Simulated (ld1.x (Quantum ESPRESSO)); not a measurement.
# Pseudopotential generation for gadolinium: PAW, LDA (PW92)

Do these settings give a usable potential? It is generated, then checked for transferability, scattering, ghosts and hardness.

Method: ld1.x (Quantum ESPRESSO) 7.5, LDA (PW92), scalar-relativistic.

### 1 The design

Typed settings, in words:

* element: gadolinium (Gd, Z = 64)
* type: PAW
* frozen core: [Kr] 4d10
* valence charge: 18
* reference configuration: 4f7 5s2 5p6 5d1 6s2 6p0
* partial waves: 5s (bound): rcut 2.10, rcutus 2.30 bohr; 6s (bound): rcut 2.10, rcutus 2.30 bohr; 5p (bound): rcut 2.10, rcutus 2.35 bohr; 6p (bound, empty): rcut 2.10, rcutus 2.35 bohr; 5d (bound): rcut 2.75, rcutus 3.25 bohr; 5d channel at 1.15 Ry: rcut 2.75, rcutus 3.25 bohr; 4f (bound): rcut 0.80, rcutus 0.90 bohr; 4f channel at 2.45 Ry: rcut 0.80, rcutus 0.90 bohr
* local potential: all-electron potential smoothed inside 2.65 bohr (lloc = -1)
* core correction: Bessel-smoothed model core inside 0.60 bohr
* augmentation charge: PSQ, inside the norm-conserving radii

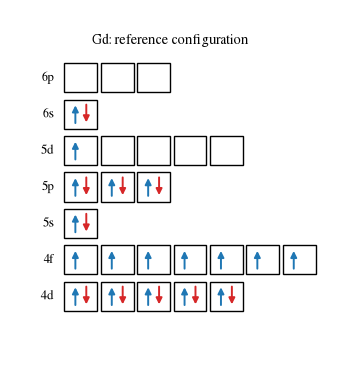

The outer shells as boxes. The arrows follow Hund's rule for the drawing; the calculation itself is spin-unpolarised.

The nodes and maxima of the atom's own shells, from an earlier all-electron run, set the scale for the radii.

All-electron outer shells of the reference configuration (LDA (PW92), scalar-relativistic, ld1.x):

```csv
shell,level (eV),outermost node (bohr),outermost maximum (bohr)
4p,-275.80,0.29,0.54
4d,-147.58,0.27,0.56
5s,-49.87,0.65,1.20
5p,-27.37,0.70,1.35
4f,-8.90,–,0.56
6s,-4.27,1.60,3.33
5d,-2.69,0.79,1.97
6p,-1.39,1.92,4.55
```

### 2 Generation

Input file Gd.in:

```
 &input
   title='Gd', zed=64., rel=1, dft='PW', iswitch=3,
   config='[Xe] 4f7 5d1 6s2 6p0',
   nld=4, rlderiv=3.55, eminld=-6.0, emaxld=5.0, deld=0.02
 /
 &inputp
   pseudotype=3, lpaw=.true., tm=.true., lloc=-1, rcloc=2.65,
   nlcc=.true., new_core_ps=.true., rcore=0.60,
   which_augfun='PSQ', rmatch_augfun_nc=.true.,
   file_pseudopw='Gd.UPF', file_wfcaegen='ae.wfc', file_wfcncgen='nc.wfc', file_beta='beta', file_chi='chi', file_wfcusgen='us.wfc'
 /
8
5S  1  0   2.00   0.00  2.10  2.30  0.0
6S  2  0   2.00   0.00  2.10  2.30  0.0
5P  2  1   6.00   0.00  2.10  2.35  0.0
6P  3  1   0.00   0.00  2.10  2.35  0.0
5D  3  2   1.00   0.00  2.75  3.25  0.0
5D  3  2   0.00   1.15  2.75  3.25  0.0
4F  4  3   7.00   0.00  0.80  0.90  0.0
4F  4  3   0.00   2.45  0.80  0.90  0.0
 &test
   configts(1)='4f7 5s2 5p6 5d1 6s2 6p0'
 /
```

Started as:

```sh
$ ld1.x < Gd.in > Gd.out
```

The output, Gd.out (without the banner and most projector matrices):

```text
     Program LD1 v.7.5
     --------------------------- All-electron run ----------------------------

     Gd
     scalar relativistic calculation

     atomic number is 64.00
     dft =PW   lsd =0 sic =0 latt =0  beta=0.20 tr2=1.0E-14
     Exchange-correlation= PW
                           (   1   4   0   0   0   0   0)
     mesh =1263 r(mesh) = 101.10069 a.u. xmin = -7.00 dx = 0.01250
     1 Ry =  13.60569312 eV, c = 137.03599908

     n l     nl                  e(Ry)          e(Ha)          e(eV)
     1 0     1S 1( 2.00)     -3679.1646     -1839.5823    -50057.5841
     2 0     2S 1( 2.00)      -607.5615      -303.7807     -8266.2949
     2 1     2P 1( 6.00)      -540.8938      -270.4469     -7359.2345
     3 0     3S 1( 2.00)      -134.6530       -67.3265     -1832.0477
     3 1     3P 1( 6.00)      -114.0009       -57.0004     -1551.0606
     4 0     4S 1( 2.00)       -27.0832       -13.5416      -368.4852
     4 1     4P 1( 6.00)       -20.2712       -10.1356      -275.8033
     3 2     3D 1(10.00)       -86.6793       -43.3397     -1179.3320
     5 0     5S 1( 2.00)        -3.6656        -1.8328       -49.8728
     5 1     5P 1( 6.00)        -2.0113        -1.0057       -27.3656
     4 2     4D 1(10.00)       -10.8466        -5.4233      -147.5760
     4 3     4F 1( 7.00)        -0.6544        -0.3272        -8.9032
     5 2     5D 1( 1.00)        -0.1977        -0.0989        -2.6902
     6 0     6S 1( 2.00)        -0.3138        -0.1569        -4.2693
     6 1     6P 1( 0.00)        -0.1023        -0.0512        -1.3920

     final scf error:  8.5E-15 reached in  29 iterations

     Etot =  -22527.130989 Ry,  -11263.565494 Ha, -306497.231172 eV

     Ekin =   24185.740477 Ry,   12092.870239 Ha,  329063.762886 eV
     Encl =  -54967.674051 Ry,  -27483.837025 Ha, -747873.304822 eV
     Eh   =    8736.687910 Ry,    4368.343955 Ha,  118868.694611 eV
     Exc  =    -481.885325 Ry,    -240.942662 Ha,   -6556.383847 eV

     normalization and overlap integrals

     s(1S/1S) =  1.000000  <r> =   0.0219  <r2> =    0.0007  r(max) =   0.0140
     s(2S/2S) =  1.000000  <r> =   0.0933  <r2> =    0.0103  r(max) =   0.0794
     s(2P/2P) =  1.000000  <r> =   0.0824  <r2> =    0.0083  r(max) =   0.0642
     s(3S/3S) =  1.000000  <r> =   0.2447  <r2> =    0.0684  r(max) =   0.2239
     s(3P/3P) =  1.000000  <r> =   0.2432  <r2> =    0.0685  r(max) =   0.2212
     s(4S/4S) =  1.000000  <r> =   0.5531  <r2> =    0.3454  r(max) =   0.5174
     s(4P/4P) =  1.000000  <r> =   0.5855  <r2> =    0.3900  r(max) =   0.5372
     s(3D/3D) =  1.000000  <r> =   0.2213  <r2> =    0.0575  r(max) =   0.1811
     s(5S/5S) =  1.000000  <r> =   1.3313  <r2> =    1.9949  r(max) =   1.1956
     s(5P/5P) =  1.000000  <r> =   1.5620  <r2> =    2.7758  r(max) =   1.3547
     s(4D/4D) =  1.000000  <r> =   0.6363  <r2> =    0.4698  r(max) =   0.5577
     s(4F/4F) =  1.000000  <r> =   0.8655  <r2> =    0.9885  r(max) =   0.5647
     s(5D/5D) =  1.000000  <r> =   2.8259  <r2> =    9.8722  r(max) =   1.9711
     s(6S/6S) =  1.000000  <r> =   3.9488  <r2> =   17.7299  r(max) =   3.3321
     s(6P/6P) =  1.000000  <r> =   5.5431  <r2> =   35.3849  r(max) =   4.5545

     ------------------------ End of All-electron run ------------------------

     --------------------- Generating PAW atomic setup --------------------

      Generating local potential from pseudized AE potential:
      Matching radius rcloc =   2.6500

      Local pseudo, rcloc= 2.628 Estimated cut-off energy=     3.59 Ry

      Computing core charge for nlcc:

       r > 0.60 : true rho core
      Core charge pseudized with two Bessel functions
      Integrated core pseudo-charge :  23.50
      Wfc-us  5S rcutus= 2.319  Estimated cut-off energy=    10.48 Ry
      Wfc-us  6S rcutus= 2.319  Estimated cut-off energy=    21.31 Ry
      Wfc-us  5P rcutus= 2.378  Estimated cut-off energy=    15.00 Ry
      Wfc-us  6P rcutus= 2.378  Estimated cut-off energy=    27.44 Ry
      Wfc-us  5D rcutus= 3.291  Estimated cut-off energy=    10.66 Ry
      Wfc-us  5D rcutus= 3.291  Estimated cut-off energy=    20.03 Ry
      Wfc-us  4F rcutus= 0.897  Estimated cut-off energy=   194.03 Ry
      Wfc-us  4F rcutus= 0.897  Estimated cut-off energy=   214.72 Ry

     Required augmentation: PSQ   radius:    3.250000

     Q pseudized with Bessel functions
     Expected ecutrho=     998.1038 due to l1=  3   l2=  3

     Estimated PAW energy = -667.872348 Ryd

     The PAW screened D coefficients
     0.83156     1.31779     0.00000     0.00000     0.00000     0.00000
     0.00000     0.00000
     1.31779     0.59488     0.00000     0.00000     0.00000     0.00000
     0.00000     0.00000
     0.00000     0.00000    -0.78295    -0.00168     0.00000     0.00000
     0.00000     0.00000
     0.00000     0.00000    -0.00168    -0.07686     0.00000     0.00000
     0.00000     0.00000
     0.00000     0.00000     0.00000     0.00000    -0.17127     0.01585
     0.00000     0.00000
     0.00000     0.00000     0.00000     0.00000     0.01585    -0.95965
     0.00000     0.00000
     0.00000     0.00000     0.00000     0.00000     0.00000     0.00000
   -15.23398    -8.20561
     0.00000     0.00000     0.00000     0.00000     0.00000     0.00000
    -8.20561    -5.35168

     The PAW descreened D coefficients (US)
    -0.38701    -0.51704     0.00000     0.00000     0.00000     0.00000
     0.00000     0.00000
    -0.51704    -0.58183     0.00000     0.00000     0.00000     0.00000
     0.00000     0.00000
     0.00000     0.00000    -0.29690    -0.50205     0.00000     0.00000
     0.00000     0.00000
     0.00000     0.00000    -0.50205    -0.58920     0.00000     0.00000
     0.00000     0.00000
     0.00000     0.00000     0.00000     0.00000     0.27728     0.76664
     0.00000     0.00000
     0.00000     0.00000     0.00000     0.00000     0.76664    -4.93967
     0.00000     0.00000
     0.00000     0.00000     0.00000     0.00000     0.00000     0.00000
   -13.04664    -6.49931
     0.00000     0.00000     0.00000     0.00000     0.00000     0.00000
    -6.49931    -4.32101

     ------------------- End of pseudopotential generation -------------------

     [... the all-electron block is printed once more ...]


     Computing logarithmic derivative in   3.56936
     Computing logarithmic derivative in   3.56936
     Computing the partial wave expansion
     R is outside the sphere for l=    0 j= 0.00
     R is outside the sphere for l=    0 j= 0.00
     R is outside the sphere for l=    1 j= 0.00
     R is outside the sphere for l=    1 j= 0.00
     R is outside the sphere for l=    2 j= 0.00
     R is outside the sphere for l=    2 j= 0.00
     R is outside the sphere for l=    3 j= 0.00
     R is outside the sphere for l=    3 j= 0.00

     ---------------------- Testing the pseudopotential ----------------------

     Gd
     scalar relativistic calculation

     atomic number is 64.00   valence charge is 18.00
     dft = SLA  PW   NOGX NOGC   lsd =0 sic =0 latt =0  beta=0.20 tr2=1.0E-14
     mesh =1263 r(mesh) = 101.10069 xmin = -7.00 dx = 0.01250

     n l     nl             e AE (Ry)        e PS (Ry)    De AE-PS (Ry)
     4 3     4F   1( 7.00)       -0.65437       -0.65433       -0.00004
     1 0     5S   1( 2.00)       -3.66558       -3.66555       -0.00003
     2 1     5P   1( 6.00)       -2.01134       -2.01132       -0.00002
     3 2     5D   1( 1.00)       -0.19773       -0.19771       -0.00001
     2 0     6S   1( 2.00)       -0.31379       -0.31378       -0.00000
     3 1     6P   1( 0.00)       -0.10231       -0.10231       -0.00000

     eps = 6.0E-15  iter =  8

     Etot =  -22527.130989 Ry,  -11263.565494 Ha, -306497.231172 eV
     Etotps =  -667.872349 Ry,    -333.936174 Ha,   -9086.866224 eV

     Ekin =     424.759355 Ry,     212.379678 Ha,    5779.145437 eV
     Encl =    -814.470792 Ry,    -407.235396 Ha,  -11081.439658 eV
     Ehrt =     203.724533 Ry,     101.862266 Ha,    2771.813474 eV
     Ecxc =    -481.885444 Ry,    -240.942722 Ha,   -6556.385476 eV
     (Ecc =     -79.529903 Ry,     -39.764951 Ha,   -1082.059449 eV)

     ---------------------- End of pseudopotential test ----------------------
```

It took 2.2 s on 1 thread of Neoverse-V1, shared host. This counts the later configuration tests of the new file too.

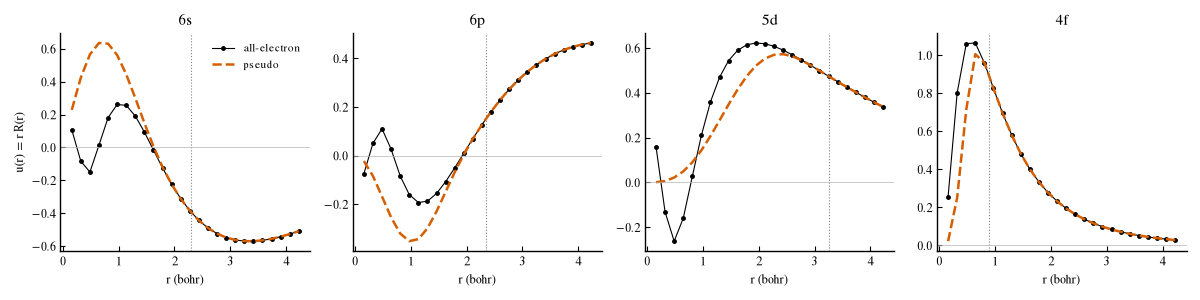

Bound waves of the atom and their pseudo partners (6s, 6p, 5d, 4f), with the matching radii dotted. The curves join 26 sampled radii, too few to resolve the innermost nodes.

### 3 Testing the new file in other configurations

Input file Gd.test.in:

```
 &input
   title='Gd', zed=64., rel=1, dft='PW', iswitch=2,
   config='[Xe] 4f7 5d1 6s2 6p0'
 /
 &test
   file_pseudo='Gd.UPF', nconf=10,
   configts(1)='4f7 5s2 5p6 5d1 6s2 6p0',
   configts(2)='4f7 5s2 5p6 5d1 6s1 6p0',
   configts(3)='4f7 5s2 5p6 5d1 6s0 6p0',
   configts(4)='4f7 5s2 5p6 5d0 6s0 6p0',
   configts(5)='4f8 5s2 5p6 5d1 6s0 6p0',
   configts(6)='4f7 5s2 5p6 5d1 6s0 6p2',
   configts(7)='4f7 5s2 5p5 5d1 6s2 6p0',
   configts(8)='4f6 5s2 5p6 5d2 6s1 6p0',
   configts(9)='4f7 5s2 5p6 5d1 6s2 6p0', lsdts(9)=1,
   configts(10)='4f7 5s2 5p6 5d1 6s1 6p0', lsdts(10)=1
 /
```

Started as:

```sh
$ ld1.x < Gd.test.in > Gd.test.out
```

Gd.test.out, the pseudopotential blocks:

```text
     ---------------------- Testing the pseudopotential ----------------------

     Gd
     scalar relativistic calculation

     atomic number is 64.00   valence charge is 18.00
     dft =SLA  PW   NOGX NOGC   lsd =0 sic =0 latt =0  beta=0.20 tr2=1.0E-14
     mesh =1263 r(mesh) = 101.10069 xmin = -7.00 dx = 0.01250

     n l     nl             e AE (Ry)        e PS (Ry)    De AE-PS (Ry)
     4 3     4F   1( 7.00)       -0.65437       -0.65433       -0.00004
     1 0     5S   1( 2.00)       -3.66558       -3.66555       -0.00003
     2 1     5P   1( 6.00)       -2.01134       -2.01132       -0.00002
     3 2     5D   1( 1.00)       -0.19773       -0.19771       -0.00001
     2 0     6S   1( 2.00)       -0.31379       -0.31378       -0.00000
     3 1     6P   1( 0.00)       -0.10231       -0.10231       -0.00000

     eps = 9.9E-15  iter =  8

     Etot =  -22527.130989 Ry,  -11263.565494 Ha, -306497.231173 eV
     Etotps =  -667.872349 Ry,    -333.936175 Ha,   -9086.866228 eV

     Ekin =     424.759353 Ry,     212.379677 Ha,    5779.145413 eV
     Encl =    -814.470791 Ry,    -407.235395 Ha,  -11081.439639 eV
     Ehrt =     203.724533 Ry,     101.862266 Ha,    2771.813474 eV
     Ecxc =    -481.885444 Ry,    -240.942722 Ha,   -6556.385476 eV
     (Ecc =     -79.529903 Ry,     -39.764951 Ha,   -1082.059449 eV)

     ---------------------- End of pseudopotential test ----------------------

     ---------------------- Testing the pseudopotential ----------------------

     Gd
     scalar relativistic calculation

     atomic number is 64.00   valence charge is 18.00
     dft =SLA  PW   NOGX NOGC   lsd =0 sic =0 latt =0  beta=0.20 tr2=1.0E-14
     mesh =1263 r(mesh) = 101.10069 xmin = -7.00 dx = 0.01250

     n l     nl             e AE (Ry)        e PS (Ry)    De AE-PS (Ry)
     4 3     4F   1( 7.00)       -1.12646       -1.12426       -0.00220
     1 0     5S   1( 2.00)       -4.13798       -4.13591       -0.00207
     2 1     5P   1( 6.00)       -2.48238       -2.48052       -0.00186
     3 2     5D   1( 1.00)       -0.63531       -0.63437       -0.00094
     2 0     6S   1( 1.00)       -0.70149       -0.70082       -0.00068
     3 1     6P   1( 0.00)       -0.43262       -0.43228       -0.00034

     eps = 1.5E-15  iter = 16

     Etot =  -22526.627544 Ry,  -11263.313772 Ha, -306490.381455 eV
     Etotps =  -667.369042 Ry,    -333.684521 Ha,   -9080.018381 eV
     dEtot_ae =       0.503445 Ry
     dEtot_ps =       0.503308 Ry,   Delta E=       0.000137 Ry

     Ekin =     424.223070 Ry,     212.111535 Ha,    5771.848901 eV
     Encl =    -805.592172 Ry,    -402.796086 Ha,  -10960.639871 eV
     Ehrt =     195.573493 Ry,      97.786746 Ha,    2660.912926 eV
     Ecxc =    -481.573432 Ry,    -240.786716 Ha,   -6552.140336 eV
     (Ecc =     -79.529903 Ry,     -39.764951 Ha,   -1082.059449 eV)

     ---------------------- End of pseudopotential test ----------------------

     ---------------------- Testing the pseudopotential ----------------------

     Gd
     scalar relativistic calculation

     atomic number is 64.00   valence charge is 18.00
     dft =SLA  PW   NOGX NOGC   lsd =0 sic =0 latt =0  beta=0.20 tr2=1.0E-14
     mesh =1263 r(mesh) = 101.10069 xmin = -7.00 dx = 0.01250

     n l     nl             e AE (Ry)        e PS (Ry)    De AE-PS (Ry)
     4 3     4F   1( 7.00)       -1.67510       -1.67006       -0.00504  !
     1 0     5S   1( 2.00)       -4.68673       -4.68219       -0.00454
     2 1     5P   1( 6.00)       -3.02722       -3.02313       -0.00409
     3 2     5D   1( 1.00)       -1.13223       -1.13060       -0.00163
     2 0     6S   1( 0.00)       -1.11719       -1.11474       -0.00245
     3 1     6P   1( 0.00)       -0.78825       -0.78672       -0.00153

     eps = 7.9E-15  iter = 11

     Etot =  -22525.718320 Ry,  -11262.859160 Ha, -306478.010833 eV
     Etotps =  -666.460963 Ry,    -333.230482 Ha,   -9067.663345 eV
     dEtot_ae =       1.412669 Ry
     dEtot_ps =       1.411386 Ry,   Delta E=       0.001283 Ry

     Ekin =     423.278437 Ry,     211.639218 Ha,    5758.996514 eV
     Encl =    -795.098516 Ry,    -397.549258 Ha,  -10817.866413 eV
     Ehrt =     186.602979 Ry,      93.301489 Ha,    2538.862862 eV
     Ecxc =    -481.243862 Ry,    -240.621931 Ha,   -6547.656307 eV
     (Ecc =     -79.529903 Ry,     -39.764951 Ha,   -1082.059449 eV)

     ---------------------- End of pseudopotential test ----------------------

     ---------------------- Testing the pseudopotential ----------------------

     Gd
     scalar relativistic calculation

     atomic number is 64.00   valence charge is 18.00
     dft =SLA  PW   NOGX NOGC   lsd =0 sic =0 latt =0  beta=0.20 tr2=1.0E-14
     mesh =1263 r(mesh) = 101.10069 xmin = -7.00 dx = 0.01250

     n l     nl             e AE (Ry)        e PS (Ry)    De AE-PS (Ry)
     4 3     4F   1( 7.00)       -2.50150       -2.50125       -0.00026
     1 0     5S   1( 2.00)       -5.50829       -5.50832        0.00004
     2 1     5P   1( 6.00)       -3.82724       -3.82737        0.00014
     3 2     5D   1( 0.00)       -1.82868       -1.83455        0.00588  !
     2 0     6S   1( 0.00)       -1.65506       -1.65485       -0.00021
     3 1     6P   1( 0.00)       -1.24820       -1.25045        0.00225

     eps = 6.7E-15  iter = 16

     Etot =  -22524.245066 Ry,  -11262.122533 Ha, -306457.966192 eV
     Etotps =  -664.985856 Ry,    -332.492928 Ha,   -9047.593489 eV
     dEtot_ae =       2.885923 Ry
     dEtot_ps =       2.886493 Ry,   Delta E=      -0.000570 Ry

     Ekin =     421.849827 Ry,     210.924913 Ha,    5739.559289 eV
     Encl =    -780.012426 Ry,    -390.006213 Ha,  -10612.609703 eV
     Ehrt =     173.744211 Ry,      86.872106 Ha,    2363.910420 eV
     Ecxc =    -480.567468 Ry,    -240.283734 Ha,   -6538.453495 eV
     (Ecc =     -79.529903 Ry,     -39.764951 Ha,   -1082.059449 eV)

     ---------------------- End of pseudopotential test ----------------------
```

6 tests gave no usable energy difference (4f8 5s2 5p6 5d1 6s0 6p0; 4f7 5s2 5p6 5d1 6s0 6p2; 4f7 5s2 5p5 5d1 6s2 6p0; 4f6 5s2 5p6 5d2 6s1 6p0); the test run stopped with "negative rho".

The tests as a table, with energies relative to 4f7 5s2 5p6 5d1 6s2 6p0.

```tsv
valence configuration	charge	ΔE all-electron (eV)	error AE − PS (meV)
4f7 5s2 5p6 5d1 6s1 6p0	+1	6.850	+1.9
4f7 5s2 5p6 5d1 6s0 6p0	+2	19.220	+17
4f7 5s2 5p6 5d0 6s0 6p0	+3	39.265	-7.8
```

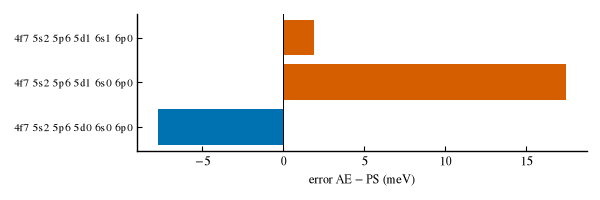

Error of the potential in each test configuration.

### 4 Logarithmic derivatives

Taken from the files of the generation run. The phase is arctan(r·u′/u) with u = r·R, unwrapped, with energies in Ry. A pole is an energy at which the radial function vanishes at the test radius. The pseudo phase is shifted by a multiple of π to meet the all-electron one at the reference energy. Levels narrower than the energy grid can be missing from the poles. Left out: s, d, where the overlap operator is not positive , so their phases aren't trusted. The last column is the largest difference on the grid between −1 and +1 Ry.

| channel | radius (bohr) | reference (Ry) | poles AE | poles PS | window around the reference with phases within 0.05 rad (Ry) | largest difference near zero (rad) |
| --- | --- | --- | --- | --- | --- | --- |
| p | 3.57 | -0.10 | -1.98, 1.81 | -1.98, 1.73, 4.72 | below 2.6 | 0.004 |
| f | 3.57 | -0.65 | -0.65, 2.23 | -0.65, 2.23 | below 3.8 | 0.002 |

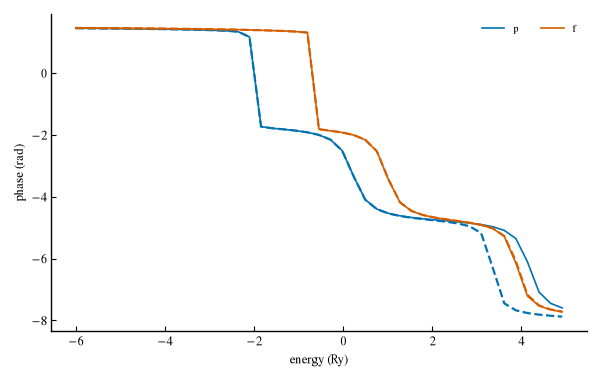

Phases by channel: all-electron solid, pseudo dashed.

### 5 Cutoff and ghost test in a Bessel basis

This step uses the generator's waves and projectors in a separate script. Basis: spherical Bessel functions vanishing at 20 bohr, q² up to the cutoff; potential fixed at the reference.

No cutoffs are read. The overlap operator is not positive in s, d (lowest eigenvalue -0.515), so the test is not defined there. The ghost test is not conclusive.

### 6 Outcome

```
                                                quantity                                                    value
                                                 cutoffs                                           not determined
                                            bound ghosts                                           not determined
                            largest test error (AE − PS)  +17 meV, for 4f7 5s2 5p6 5d1 6s0 6p0 (6 tests unsolved)
largest phase difference near zero energy, channels read                                                0.004 rad
         lowest eigenvalue of the overlap (Bessel basis)                                               -0.515 (d)
               density cutoff estimated by the generator                                                   998 Ry
```

The overlap operator is not positive definite in s, d, so a plane-wave run would break down once the basis is large enough. The worst unpolarised test, 4f7 5s2 5p6 5d1 6s0 6p0, is off by 17 meV on 19.2 eV; by total energies transferability rates as good where solved. The test run broke off, so later configurations gave nothing; the verdict rests on few tests. No cutoffs are read. Ghosts could not be judged. Near zero energy the phases of the channels with partial waves that could be evaluated agree within 0.004 rad. These are tests on the free atom; a crystal test is still owed.
